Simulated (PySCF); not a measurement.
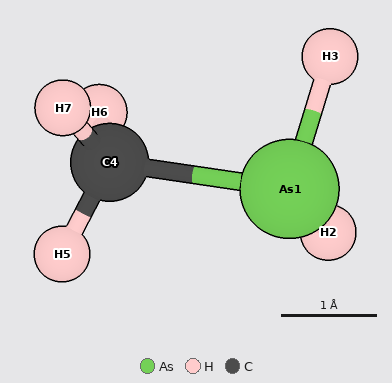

The starting structure (ball-and-stick view, seen at a tilt; atoms are numbered from 1 in the order of the input). Bond lengths as drawn: As–C 1.97 Å, As–H 1.50 Å and C–H 1.09 Å.

## Geometry relaxation, with input and output: CH₅As (part 1 of 2)

- system: CH₅As, SMILES [H][As]([H])C
- method: MP2/6-31G*, RHF (PySCF 2.14.0)

The geometry comes from this level: GFN2-xTB. Figures and captions count atoms from 1; the log counts them from 0 in places.

The input (input.py):
```python
from pyscf import gto, scf, mp
from pyscf.geomopt.geometric_solver import kernel as optimise

mol = gto.M(
    atom='''
As     0.470100     0.789770     0.905630
H      1.694920     0.846210     0.038200
H     -0.135210     1.890010     0.080990
C     -0.382110    -0.666070    -0.119610
H      0.107030    -1.610710     0.117350
H     -0.325250    -0.500170    -1.193270
H     -1.429490    -0.749050     0.170720
''',
    max_memory=1860,
    verbose=3,
    basis='6-31g*',
)

myscf = scf.RHF(mol)
myscf.conv_tol = 1e-10
myscf.kernel()
if not myscf.converged:
    myscf = myscf.newton().run(myscf.mo_coeff, myscf.mo_occ)
pt = mp.MP2(myscf, frozen=10).run()
converged, mol_eq = optimise(pt, maxsteps=60, convergence_set='GAU_TIGHT')
print('converged:', converged)
print(mol_eq.tostring())

myscf.reset(mol_eq)
mol = mol_eq
myscf.kernel()
if not myscf.converged:
    myscf = myscf.newton().run(myscf.mo_coeff, myscf.mo_occ)
pt = mp.MP2(myscf, frozen=10).run()
e_final = pt.e_tot
print('Final energy', e_final)
```

Command:
```bash
OMP_NUM_THREADS=1 python input.py
```

Log:
```
converged SCF energy = -2274.66262126108
E(RMP2) = -2275.04763523502  E_corr = -0.385013973936466
E(SCS-RMP2) = -2275.03333110039  E_corr = -0.370709839307315

#|     Arguments passed to driver run_optimizer():      |#
convergence_set           GAU_TIGHT
customengine              <pyscf.geomopt.geometric_solver.PySCFEngine object>
maxiter                   60
----------------------------------------------------------
Custom engine selected.
Bonds will be generated from interatomic distances less than 1.20 times sum of covalent radii
21 internal coordinates being used (instead of 21 Cartesians)
Internal coordinate system (atoms numbered from 1):
Distance 1-2
Distance 1-3
Distance 1-4
Distance 4-5
Distance 4-6
Distance 4-7
Angle 2-1-3
Angle 2-1-4
Angle 3-1-4
Angle 1-4-5
Angle 1-4-6
Angle 1-4-7
Angle 5-4-6
Angle 5-4-7
Angle 6-4-7
Dihedral 2-1-4-5
Dihedral 2-1-4-6
Dihedral 2-1-4-7
Dihedral 3-1-4-5
Dihedral 3-1-4-6
Dihedral 3-1-4-7
Translation-X 1-7
Translation-Y 1-7
Translation-Z 1-7
Rotation-A 1-7
Rotation-B 1-7
Rotation-C 1-7
<class 'geometric.internal.Distance'> : 6
<class 'geometric.internal.Angle'> : 9
<class 'geometric.internal.Dihedral'> : 6
<class 'geometric.internal.TranslationX'> : 1
<class 'geometric.internal.TranslationY'> : 1
<class 'geometric.internal.TranslationZ'> : 1
<class 'geometric.internal.RotationA'> : 1
<class 'geometric.internal.RotationB'> : 1
<class 'geometric.internal.RotationC'> : 1
> ===== Optimization Info: ====
> Job type: Energy minimization
> Maximum number of optimization cycles: 60
> Initial / maximum trust radius (Angstrom): 0.100 / 0.300
> Convergence Criteria:
> Will converge when all 5 criteria are reached:
>  |Delta-E| < 1.00e-06
>  RMS-Grad  < 1.00e-05
>  Max-Grad  < 1.50e-05
>  RMS-Disp  < 4.00e-05
>  Max-Disp  < 6.00e-05
> === End Optimization Info ===

Geometry optimization cycle 1
Cartesian coordinates (Angstrom)
 Atom        New coordinates             dX        dY        dZ
  As   0.470100   0.789770   0.905630    0.000000  0.000000 -0.000000
   H   1.694920   0.846210   0.038200    0.000000  0.000000  0.000000
   H  -0.135210   1.890010   0.080990    0.000000  0.000000  0.000000
   C  -0.382110  -0.666070  -0.119610    0.000000  0.000000  0.000000
   H   0.107030  -1.610710   0.117350    0.000000  0.000000  0.000000
   H  -0.325250  -0.500170  -1.193270    0.000000  0.000000  0.000000
   H  -1.429490  -0.749050   0.170720    0.000000  0.000000  0.000000

WARN: Mole.unit (angstrom) is changed to Bohr

converged SCF energy = -2274.66262126109
E(RMP2_Scanner) = -2275.04763523797  E_corr = -0.385013976879095
E(SCS-RMP2_Scanner) = -2275.03333110364  E_corr = -0.370709842547109
--------------- RMP2_Scanner gradients ---------------
         x                y                z
0 As     0.0021893191     0.0039015545    -0.0034281633
1 H    -0.0097409513     0.0014921611     0.0020810280
2 H     0.0062991008    -0.0075107018     0.0016083912
3 C     0.0020123387     0.0033359013     0.0005467525
4 H    -0.0013006567     0.0005294334    -0.0011036487
5 H    -0.0004088913    -0.0009243475     0.0012941342
6 H     0.0009497407    -0.0008240010    -0.0009984939
----------------------------------------------
cycle 1: E = -2275.04763524  dE = -2275.05  norm(grad) = 0.0159946
Step    0 : Gradient = 6.045e-03/1.007e-02 (rms/max) Energy = -2275.0476352380
Hessian Eigenvalues: 2.30000e-02 5.00000e-02 5.00000e-02 ... 3.48083e-01 3.48311e-01 3.50578e-01

Geometry optimization cycle 2
Cartesian coordinates (Angstrom)
 Atom        New coordinates             dX        dY        dZ
  As   0.470449   0.790429   0.886890    0.000349  0.000659 -0.018740
   H   1.751437   0.840146   0.050624    0.056517 -0.006064  0.012424
   H  -0.169362   1.934072   0.096254   -0.034152  0.044062  0.015264
   C  -0.388996  -0.677812  -0.127028   -0.006886 -0.011742 -0.007418
   H   0.107019  -1.617934   0.122259   -0.000011 -0.007224  0.004909
   H  -0.335010  -0.516795  -1.203779   -0.009760 -0.016625 -0.010509
   H  -1.435546  -0.752115   0.174790   -0.006056 -0.003065  0.004070
converged SCF energy = -2274.66341626303
E(RMP2_Scanner) = -2275.04850019078  E_corr = -0.38508392774525
E(SCS-RMP2_Scanner) = -2275.03437094791  E_corr = -0.370954684876128
--------------- RMP2_Scanner gradients ---------------
         x                y                z
0 As    -0.0006974568    -0.0012309721     0.0022915965
1 H     0.0020114022     0.0004017695    -0.0012495142
2 H    -0.0006850203     0.0019243865    -0.0011999846
3 C    -0.0000112715     0.0000197613     0.0010471839
4 H    -0.0003683517    -0.0006132638    -0.0004053292
5 H     0.0000764244     0.0001610848    -0.0001017648
6 H    -0.0003257262    -0.0006627661    -0.0003821876
----------------------------------------------
cycle 2: E = -2275.04850019  dE = -0.000864953  norm(grad) = 0.00459792
Step    1 : Displace = 3.368e-02/5.818e-02 (rms/max) Trust = 1.000e-01 (=) Grad = 1.738e-03/2.693e-03 (rms/max) E (change) = -2275.0485001908 (-8.650e-04) Quality = 0.858
Hessian Eigenvalues: 2.29974e-02 5.00000e-02 5.00000e-02 ... 3.48166e-01 3.48787e-01 3.50730e-01

Geometry optimization cycle 3
Cartesian coordinates (Angstrom)
 Atom        New coordinates             dX        dY        dZ
  As   0.470109   0.789505   0.885208   -0.000341 -0.000924 -0.001682
   H   1.745999   0.834506   0.051549   -0.005438 -0.005639  0.000926
   H  -0.171774   1.926632   0.097991   -0.002411 -0.007439  0.001736
   C  -0.387593  -0.675467  -0.129550    0.001403  0.002345 -0.002522
   H   0.110963  -1.612551   0.124718    0.003944  0.005383  0.002459
   H  -0.334877  -0.517280  -1.206675    0.000133 -0.000485 -0.002895
   H  -1.432836  -0.745356   0.176769    0.002710  0.006759  0.001979
converged SCF energy = -2274.66351427726
E(RMP2_Scanner) = -2275.04854696295  E_corr = -0.385032685684173
E(SCS-RMP2_Scanner) = -2275.03436775754  E_corr = -0.370853480273827
--------------- RMP2_Scanner gradients ---------------
         x                y                z
0 As    -0.0001797322    -0.0002532824     0.0002933314
1 H     0.0002225536    -0.0000671643    -0.0002043914
2 H    -0.0001440952     0.0001576179    -0.0002131806
3 C     0.0001169663     0.0002072759     0.0003762784
4 H     0.0000447471    -0.0001081899    -0.0000710581
5 H     0.0000364770     0.0001051985    -0.0001417761
6 H    -0.0000969167    -0.0000414557    -0.0000392035
----------------------------------------------
cycle 3: E = -2275.04854696  dE = -4.67722e-05  norm(grad) = 0.000794671
Step    2 : Displace = 6.097e-03/8.000e-03 (rms/max) Trust = 1.414e-01 (+) Grad = 3.004e-04/4.452e-04 (rms/max) E (change) = -2275.0485469629 (-4.677e-05) Quality = 1.081
Hessian Eigenvalues: 2.29450e-02 5.00000e-02 5.00000e-02 ... 3.47768e-01 3.48216e-01 3.50667e-01

Geometry optimization cycle 4
Cartesian coordinates (Angstrom)
 Atom        New coordinates             dX        dY        dZ
  As   0.470417   0.789542   0.884214    0.000308  0.000038 -0.000994
   H   1.746147   0.836378   0.052371    0.000148  0.001872  0.000822
   H  -0.170705   1.927540   0.099662    0.001069  0.000908  0.001672
   C  -0.387878  -0.676066  -0.130614   -0.000285 -0.000599 -0.001064
   H   0.110520  -1.612583   0.125356   -0.000443 -0.000032  0.000637
   H  -0.335801  -0.519781  -1.207791   -0.000924 -0.002501 -0.001116
   H  -1.432709  -0.745042   0.176813    0.000127  0.000314  0.000044
converged SCF energy = -2274.66354384546
E(RMP2_Scanner) = -2275.04854855194  E_corr = -0.385004706484173
E(SCS-RMP2_Scanner) = -2275.03436531249  E_corr = -0.370821467029722
--------------- RMP2_Scanner gradients ---------------
         x                y                z
0 As     0.0000501290     0.0001452205    -0.0000897413
1 H    -0.0000582486    -0.0000134760     0.0000596968
2 H     0.0000480433    -0.0000559332     0.0000364799
3 C    -0.0000369823    -0.0000677921     0.0000569289
4 H    -0.0000022279    -0.0000007530    -0.0000502815
5 H    -0.0000076938     0.0000181622     0.0000130550
6 H     0.0000069803    -0.0000254283    -0.0000261377
----------------------------------------------
cycle 4: E = -2275.04854855  dE = -1.589e-06  norm(grad) = 0.000243387
Step    3 : Displace = 1.719e-03/2.890e-03 (rms/max) Trust = 2.000e-01 (+) Grad = 9.199e-05/1.779e-04 (rms/max) E (change) = -2275.0485485519 (-1.589e-06) Quality = 0.951
Hessian Eigenvalues: 2.16238e-02 5.00000e-02 5.00000e-02 ... 3.48177e-01 3.49014e-01 3.51934e-01

Geometry optimization cycle 5
Cartesian coordinates (Angstrom)
 Atom        New coordinates             dX        dY        dZ
  As   0.470469   0.789190   0.884213    0.000052 -0.000352 -0.000001
   H   1.746177   0.836520   0.052060    0.000030  0.000142 -0.000311
   H  -0.171034   1.927503   0.100109   -0.000328 -0.000037  0.000447
   C  -0.387794  -0.676028  -0.130833    0.000085  0.000037 -0.000219
   H   0.110365  -1.612503   0.125782   -0.000155  0.000079  0.000426
   H  -0.335573  -0.520169  -1.208063    0.000228 -0.000388 -0.000272
   H  -1.432621  -0.744522   0.176742    0.000088  0.000520 -0.000070
converged SCF energy = -2274.66353993195
E(RMP2_Scanner) = -2275.04854872596  E_corr = -0.385008794005678
E(SCS-RMP2_Scanner) = -2275.03436518916  E_corr = -0.370825257204803
--------------- RMP2_Scanner gradients ---------------
         x                y                z
0 As    -0.0000056490     0.0000410844    -0.0000246762
1 H    -0.0000112837    -0.0000165496     0.0000231887
2 H     0.0000182541    -0.0000170135     0.0000040501
3 C    -0.0000153589    -0.0000275386     0.0000044901
4 H     0.0000132103     0.0000131005    -0.0000168664
5 H    -0.0000110194     0.0000107457     0.0000043189
6 H     0.0000118467    -0.0000038290     0.0000054948
----------------------------------------------
cycle 5: E = -2275.04854873  dE = -1.74016e-07  norm(grad) = 7.74116e-05
Step    4 : Displace = 4.442e-04/5.521e-04 (rms/max) Trust = 2.828e-01 (+) Grad = 2.926e-05/4.826e-05 (rms/max) E (change) = -2275.0485487260 (-1.740e-07) Quality = 1.412
Hessian Eigenvalues: 1.16443e-02 4.99999e-02 5.00000e-02 ... 3.47786e-01 3.48233e-01 3.51672e-01

Geometry optimization cycle 6
Cartesian coordinates (Angstrom)
 Atom        New coordinates             dX        dY        dZ
  As   0.470736   0.788852   0.884208    0.000268 -0.000338 -0.000004
   H   1.746147   0.837016   0.051437   -0.000029  0.000496 -0.000623
   H  -0.171390   1.927483   0.100854   -0.000357 -0.000020  0.000745
   C  -0.387687  -0.676056  -0.130973    0.000107 -0.000027 -0.000140
   H   0.109870  -1.612680   0.126341   -0.000496 -0.000177  0.000559
   H  -0.335050  -0.520710  -1.208254    0.000523 -0.000541 -0.000191
   H  -1.432636  -0.743915   0.176397   -0.000016  0.000607 -0.000346
converged SCF energy = -2274.6635375057
E(RMP2_Scanner) = -2275.04854883935  E_corr = -0.38501133364682
E(SCS-RMP2_Scanner) = -2275.03436545009  E_corr = -0.370827944387615
--------------- RMP2_Scanner gradients ---------------
         x                y                z
0 As    -0.0000380247    -0.0000246404     0.0000227391
1 H     0.0000208027    -0.0000088767    -0.0000030601
2 H     0.0000037272     0.0000142347    -0.0000174689
3 C     0.0000046456     0.0000104172    -0.0000310911
4 H     0.0000156049     0.0000083776     0.0000049269
5 H    -0.0000136603     0.0000015632     0.0000001247
6 H     0.0000069046    -0.0000010755     0.0000238294
----------------------------------------------
cycle 6: E = -2275.04854884  dE = -1.13389e-07  norm(grad) = 7.65059e-05
Step    5 : Displace = 6.778e-04/8.208e-04 (rms/max) Trust = 3.000e-01 (+) Grad = 2.892e-05/5.070e-05 (rms/max) E (change) = -2275.0485488393 (-1.134e-07) Quality = 1.550
Hessian Eigenvalues: 4.06174e-03 4.99998e-02 5.00000e-02 ... 3.48163e-01 3.50127e-01 3.54064e-01

Geometry optimization cycle 7
Cartesian coordinates (Angstrom)
 Atom        New coordinates             dX        dY        dZ
  As   0.471351   0.788392   0.884192    0.000614 -0.000459 -0.000016
   H   1.745990   0.837882   0.050190   -0.000157  0.000865 -0.001247
   H  -0.172087   1.927316   0.102195   -0.000697 -0.000167  0.001342
   C  -0.387491  -0.676130  -0.131060    0.000196 -0.000074 -0.000087
   H   0.108893  -1.613112   0.127277   -0.000977 -0.000432  0.000936
   H  -0.333927  -0.521521  -1.208400    0.001123 -0.000810 -0.000146
   H  -1.432739  -0.742838   0.175615   -0.000103  0.001077 -0.000782
converged SCF energy = -2274.66353609548
E(RMP2_Scanner) = -2275.0485489789  E_corr = -0.385012883419446
E(SCS-RMP2_Scanner) = -2275.03436569491  E_corr = -0.370829599425292
--------------- RMP2_Scanner gradients ---------------
         x                y                z
0 As    -0.0000543686    -0.0000698785     0.0000514242
1 H     0.0000392078    -0.0000002591    -0.0000213527
2 H    -0.0000068966     0.0000340835    -0.0000291494
3 C     0.0000237012     0.0000457884    -0.0000516481
4 H     0.0000115744     0.0000003860     0.0000207224
5 H    -0.0000138374    -0.0000078904    -0.0000028163
6 H     0.0000006193    -0.0000022298     0.0000328201
----------------------------------------------
cycle 7: E = -2275.04854898  dE = -1.39555e-07  norm(grad) = 0.000147544
Step    6 : Displace = 1.255e-03/1.511e-03 (rms/max) Trust = 3.000e-01 (=) Grad = 5.577e-05/1.024e-04 (rms/max) E (change) = -2275.0485489789 (-1.396e-07) Quality = 1.531
Hessian Eigenvalues: 2.08738e-03 4.99998e-02 5.00000e-02 ... 3.48176e-01 3.50902e-01 3.57453e-01

Geometry optimization cycle 8
Cartesian coordinates (Angstrom)
 Atom        New coordinates             dX        dY        dZ
  As   0.472180   0.787968   0.884171    0.000830 -0.000425 -0.000021
   H   1.745717   0.838852   0.048603   -0.000273  0.000971 -0.001587
   H  -0.172978   1.927000   0.103774   -0.000891 -0.000316  0.001579
   C  -0.387262  -0.676250  -0.131025    0.000229 -0.000120  0.000035
   H   0.107693  -1.613706   0.128326   -0.001200 -0.000594  0.001050
   H  -0.332436  -0.522323  -1.208402    0.001491 -0.000802 -0.000002
   H  -1.432925  -0.741552   0.174561   -0.000186  0.001286 -0.001054
converged SCF energy = -2274.66353659102
E(RMP2_Scanner) = -2275.04854907195  E_corr = -0.385012480935703
E(SCS-RMP2_Scanner) = -2275.03436582804  E_corr = -0.370829237021772
```

The PySCF run behind this (7 atoms in its input) took 68 s of wall time on one thread of Arm Neoverse V1. The host was shared with other jobs, which can slow a run.
